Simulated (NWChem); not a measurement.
# Run report: InH2O, excited-state calculation (part 1 of 2)

InH2O, multiplicity 2, SMILES [OH][InH], computed with EOM-CCSD/6-311+G**/LANL2DZ, UHF, core potentials LANL2DZ (NWChem 7.3.0).

The geometry comes from this level: PBE0-D4/def2-TZVP.

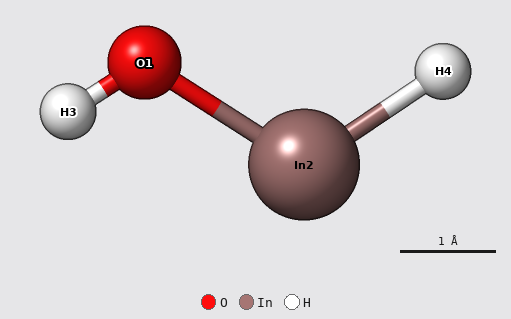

The input geometry (ball-and-stick view, seen on its broad side; atoms are numbered from 1 in the order of the input). Sticks mark near contacts. Bond lengths as drawn: H–In 1.77 Å, H–O 0.96 Å and In–O 2.00 Å.

### The input
```
start h2ino
title "H2InO"
memory stack 880 mb heap 220 mb global 1100 mb
charge 0
geometry noautoz
load format xyz h2ino.xyz
end
basis "ao basis" spherical bse
O library 6-311+G**
In library LANL2DZ
H library 6-311+G**
end
ecp bse
In library LANL2DZ
end
scf
doublet
uhf
maxiter 60
direct
diis
print low
end
tce
scf
ccsd
freeze core 1
maxiter 100
nroots 3
end
set lindep:tol 0.0001
task tce energy
```

### File h2ino.xyz
```
4
H2InO
O     -0.298400    -1.020600     0.295000
In     0.563900     0.746600    -0.088500
H      0.236800    -1.629400     0.809100
H     -0.446700     1.843000    -1.036000
```

Launch command:
```bash
nwchem h2ino.nw > h2ino.out
```

### Output
```
Northwest Computational Chemistry Package (NWChem) 7.3.0
             --------------------------------------------------------

           Job information
           ---------------

    nwchem branch   = 7.3.0
    use scalapack   = T
    input           = h2ino.nw
    prefix          = h2ino.
    data base       = ./h2ino.db
    status          = startup
    nproc           =        1

           Memory information
           ------------------

    heap     =     28835838 doubles =      220.0 Mbytes
    stack    =    115343355 doubles =      880.0 Mbytes
    global   =    144179200 doubles =     1100.0 Mbytes (distinct from heap & stack)
    total    =    288358393 doubles =     2200.0 Mbytes
    verify   = yes
    hardfail = no

           Directory information
           ---------------------

  0 permanent = .
  0 scratch   = .

                                NWChem Input Module
                                -------------------

                                       H2InO
                                       -----

 Scaling coordinates for geometry "geometry" by  1.889725989
 (inverse scale =  0.529177249)

 CS  symmetry detected

                             Geometry "geometry" -> ""
                             -------------------------

 Output coordinates in angstroms (scale by  1.889725989 to convert to a.u.)

  No.       Tag          Charge          X              Y              Z
 ---- ---------------- ---------- -------------- -------------- --------------
    1 O                    8.0000    -0.08757697    -1.70082213     0.00000000
    2 In                  49.0000     0.03029417     0.29911182     0.00000000
    3 H                    1.0000     0.75730748    -2.15639380     0.00000000
    4 H                    1.0000    -1.54110618     1.10649184     0.00000000

      Atomic Mass
      -----------

      O                 15.994910
      In               114.904100
      H                  1.007825

 Effective nuclear repulsion energy (a.u.)     134.2269701450

            Nuclear Dipole moment (a.u.)
            ----------------------------
        X                 Y               Z
 ---------------- ---------------- ----------------
     0.0000000000     0.0000000000     0.0000000000

      Symmetry information
      --------------------

 Group name             Cs
 Group number              2
 Group order               2
 No. of unique centers     4

      Symmetry unique atoms

     1    2    3    4

            XYZ format geometry
            -------------------
     4
 geometry
 O                    -0.08757697    -1.70082213     0.00000000
 In                    0.03029417     0.29911182     0.00000000
 H                     0.75730748    -2.15639380     0.00000000
 H                    -1.54110618     1.10649184     0.00000000

 ==============================================================================
                                internuclear distances
 ------------------------------------------------------------------------------
       center one      |      center two      | atomic units |  angstroms
 ------------------------------------------------------------------------------
    2 In               |   1 O                |     3.78589  |     2.00340
    3 H                |   1 O                |     1.81392  |     0.95988
    4 H                |   2 In               |     3.33854  |     1.76668
 ------------------------------------------------------------------------------
                         number of included internuclear distances:          3
 ==============================================================================

 ==============================================================================
                                 internuclear angles
 ------------------------------------------------------------------------------
        center 1       |       center 2       |       center 3       |  degrees
 ------------------------------------------------------------------------------
    2 In               |   1 O                |   3 H                |   114.96
    1 O                |   2 In               |   4 H                |   113.82
 ------------------------------------------------------------------------------
                            number of included internuclear angles:          2
 ==============================================================================

                      Basis "ao basis" -> "" (spherical)
                      -----
  [basis functions not shown]

 Summary of "ao basis" -> "" (spherical)
 ------------------------------------------------------------------------------
       Tag                 Description            Shells   Functions and Types
 ---------------- ------------------------------  ------  ---------------------
 O                         6-311+G**                10       22   5s4p1d
 In                         LANL2DZ                  4        8   2s2p
 H                         6-311+G**                 4        6   3s1p

                 ECP       "ecp basis" -> "" (cartesian)
                -----
  [basis functions not shown]

                                 NWChem SCF Module
                                 -----------------

                                       H2InO

  ao basis        = "ao basis"
  functions       =    42
  atoms           =     4
  alpha electrons =     7
  beta  electrons =     6
  charge          =   0.00
  wavefunction    = UHF
  input vectors   = atomic
  output vectors  = ./h2ino.movecs
  use symmetry    = T
  symmetry adapt  = T

 Forming initial guess at       0.1s

 Starting SCF solution at       0.1s

       Final UHF  results
       ------------------

         Total SCF energy =    -77.826977025331
      One electron energy =   -135.262682292219
      Two electron energy =     43.695776081701
 Nuclear repulsion energy =     13.739929185186

                       Sz =      0.5000
                 Sz(Sz+1) =      0.7500
                      S^2 =      0.7643

        Time for solution =      1.4s

                   NWChem Extensible Many-Electron Theory Module
                   ---------------------------------------------

              ======================================================
                   This portion of the program was automatically
                  generated by a Tensor Contraction Engine (TCE).
                  The development of this portion of the program
                 and TCE was supported by US Department of Energy,
                Office of Science, Office of Basic Energy Science.
                      TCE is a product of Battelle and PNNL.
              ======================================================

                                       H2InO

            General Information
            -------------------
      Number of processors :     1
         Wavefunction type : Unrestricted Hartree-Fock
          No. of electrons :    13
           Alpha electrons :     7
            Beta electrons :     6
           No. of orbitals :    84
            Alpha orbitals :    42
             Beta orbitals :    42
        Alpha frozen cores :     1
         Beta frozen cores :     1
     Alpha frozen virtuals :     0
      Beta frozen virtuals :     0
         Spin multiplicity : doublet
    Number of AO functions :    42
       Number of AO shells :    22
        Use of symmetry is : on
      Symmetry adaption is : on
         Schwarz screening : 0.10D-09

          Correlation Information
          -----------------------
          Calculation type : Coupled-cluster singles & doubles
   Perturbative correction : none
            Max iterations :      100
        Residual threshold : 0.10D-06
     T(0) DIIS level shift : 0.00D+00
     L(0) DIIS level shift : 0.00D+00
     T(1) DIIS level shift : 0.00D+00
     L(1) DIIS level shift : 0.00D+00
     T(R) DIIS level shift : 0.00D+00
     T(I) DIIS level shift : 0.00D+00
   CC-T/L Amplitude update :  5-th order DIIS
               Target root :     1
           Target symmetry : none
      Symmetry restriction : off
   Dipole & oscillator str : off
                I/O scheme : Global Array Library
        L-threshold :  0.10D-06
        EOM-threshold :  0.10D-06
 no EOMCCSD initial starts read in
 TCE RESTART OPTIONS
 READ_INT:   F
 WRITE_INT:  F
 READ_TA:    F
 WRITE_TA:   F
 READ_XA:    F
 WRITE_XA:   F
 READ_IN3:   F
 WRITE_IN3:  F
 SLICE:      F
 D4D5:       F
 quantumc:   F
 qrotation:  F
 pwtce:      F
 qducc:      F
 nacto:                         0
 nrotv:                         0
 nrot:                          0

            Memory Information
            ------------------
          Available GA space size is     144175672 doubles
          Available MA space size is     144171612 doubles

 Maximum block size        32 doubles

 tile_dim =     27

 Block   Spin    Irrep     Size     Offset   Alpha
 -------------------------------------------------
   1    alpha     a'     5 doubles       0       1
   2    alpha     a"     1 doubles       5       2
   3    beta      a'     4 doubles       6       3
   4    beta      a"     1 doubles      10       4
   5    alpha     a'    26 doubles      11       5
   6    alpha     a"     9 doubles      37       6
   7    beta      a'    27 doubles      46       7
   8    beta      a"     9 doubles      73       8

 Global array virtual files algorithm will be used

 Parallel file system coherency ......... OK

 Fock matrix recomputed
 1-e file size   =             2122
 1-e file name   = ./h2ino.f1

 tce_ao2e: fast2e=1
 half-transformed integrals in memory

 2-e (intermediate) file size =         7350588
 2-e (intermediate) file name = ./h2ino.v2i

 tce_mo2e: fast2e=1
 2-e integrals stored in memory

 2-e file size   =          3443541
 2-e file name   = ./h2ino.v2
 T1-number-of-tasks                    4

 t1 file size   =              256
 t1 file name   = ./h2ino.t1
 t1 file handle =       -998
 T2-number-of-boxes                   18

 t2 file size   =            56330
 t2 file name   = ./h2ino.t2
 t2 file handle =       -995
CCSD iterations
 ---------------------------------------------------------
 Iter          Residuum       Correlation     Cpu    Wall
 ---------------------------------------------------------
NEW TASK SCHEDULING
CCSD_T1_NTS --- OK
CCSD_T2_NTS --- OK
    1   0.1445192645762  -0.2533226607892     0.1     0.1
    2   0.0390350974705  -0.2541571336670     0.1     0.1
    3   0.0153075732105  -0.2607406050384     0.1     0.1
    4   0.0076727376246  -0.2615125856774     0.1     0.1
    5   0.0036410448839  -0.2623765282555     0.1     0.1
 MICROCYCLE DIIS UPDATE:                    5                    5
    6   0.0016765581210  -0.2628258091299     0.1     0.1
    7   0.0010578030444  -0.2628308877939     0.1     0.1
    8   0.0005970306302  -0.2628537562998     0.1     0.1
    9   0.0004353810360  -0.2628581621569     0.1     0.1
   10   0.0002652254216  -0.2628730053575     0.1     0.1
 MICROCYCLE DIIS UPDATE:                   10                    5
   11   0.0000478879242  -0.2628932162226     0.1     0.1
   12   0.0000271843708  -0.2628910256885     0.1     0.1
   13   0.0000172667604  -0.2628916789186     0.1     0.1
   14   0.0000118981144  -0.2628913879899     0.1     0.1
   15   0.0000081483578  -0.2628913809171     0.1     0.1
 MICROCYCLE DIIS UPDATE:                   15                    5
   16   0.0000021563508  -0.2628911545332     0.1     0.1
   17   0.0000011710560  -0.2628912912916     0.1     0.1
   18   0.0000007941894  -0.2628912950097     0.1     0.1
   19   0.0000005107030  -0.2628913258889     0.1     0.1
   20   0.0000003542251  -0.2628913311949     0.1     0.1
 MICROCYCLE DIIS UPDATE:                   20                    5
   21   0.0000000765818  -0.2628913575145     0.1     0.1
 -----------------------------------------------------------------
 Iterations converged
 CCSD correlation energy / hartree =        -0.262891357514535
 CCSD total energy / hartree       =       -78.089868382845822

 Singles contributions

 Doubles contributions

 Ground-state symmetry is a'

 =========================================
 =========================================
 Dim. of EOMCC iter. space      500

 x1 file size   =              256

 x2 file size   =            56330

 EOMCCSD SOLVER TYPE  1
  maxdiff =   0.43371252604471089

 No. of initial right vectors    3

 EOM-CCSD right-hand side iterations
 --------------------------------------------------------------
      Residuum       Omega / hartree  Omega / eV    Cpu    Wall
 --------------------------------------------------------------
```

The NWChem run behind this (4 atoms in its input) took 25 s of wall time on one thread of Intel Xeon Platinum 8259CL (Skylake/Cascade Lake). The host was shared with other jobs, which can slow a run.
